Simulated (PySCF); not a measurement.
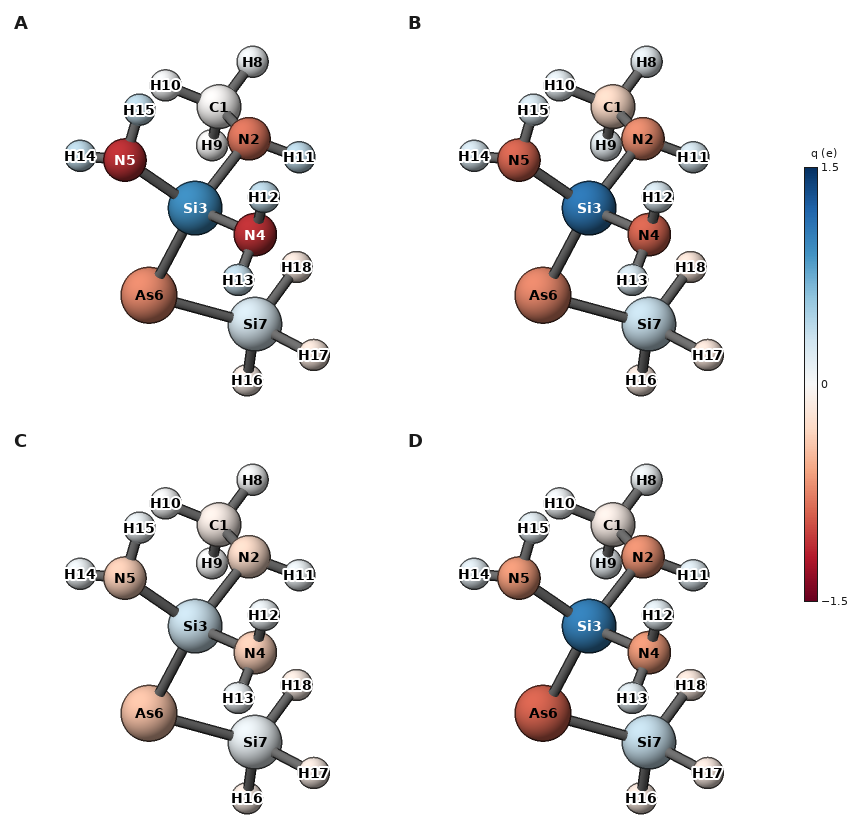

Atomic charges of one calculation by 4 schemes, on one colour scale. State: charge −1, singlet. The computed structure is the end point of a GFN2-xTB optimisation. No frequency run is at hand to confirm it as a minimum. Method: PBE0/pcSseg-1 (PySCF 2.14.0).

**The schemes are ESP-fitted, Hirshfeld, IAO, Mulliken. Which panel shows which?**

A ESP-fitted, B IAO, C Hirshfeld, D Mulliken.

List the charges (e), one line for each set of equivalent atoms.

| atom | ESP-fitted | IAO | Hirshfeld | Mulliken |
| --- | --- | --- | --- | --- |
| C1 | −0.02 | −0.29 | −0.10 | −0.10 |
| N2 | −0.79 | −0.70 | −0.28 | −0.68 |
| Si3 | 0.93 | 1.07 | 0.32 | 1.02 |
| N4 | −1.09 | −0.86 | −0.35 | −0.64 |
| N5 | −1.09 | −0.86 | −0.36 | −0.64 |
| As6 | −0.71 | −0.72 | −0.43 | −0.88 |
| Si7 | 0.24 | 0.33 | 0.10 | 0.34 |
| H8 | 0.05 | 0.11 | 0.01 | 0.07 |
| H9 | −0.01 | 0.12 | 0.01 | 0.10 |
| H10 | 0.02 | 0.12 | 0.02 | 0.07 |
| H11 | 0.38 | 0.24 | 0.09 | 0.17 |
| H12 | 0.38 | 0.23 | 0.09 | 0.15 |
| H13 | 0.35 | 0.24 | 0.08 | 0.16 |
| H14 | 0.38 | 0.24 | 0.08 | 0.16 |
| H15 | 0.37 | 0.23 | 0.08 | 0.15 |
| H16 | −0.11 | −0.15 | −0.12 | −0.15 |
| H17 | −0.15 | −0.17 | −0.13 | −0.14 |
| H18 | −0.15 | −0.18 | −0.13 | −0.16 |

The geometry is semi-empirical. Around As, Si such bond lengths and angles can be off by a tenth of an ångström or more and by several degrees, and values that hang on the shape move with them.

Run time: the PBE0/pcSseg-1 NMR shielding run behind this (18 atoms in its input) took 2.3 min of wall time on one thread of Intel Xeon at 2.5 GHz, with a peak memory of 1 GiB. The host was shared with other jobs.
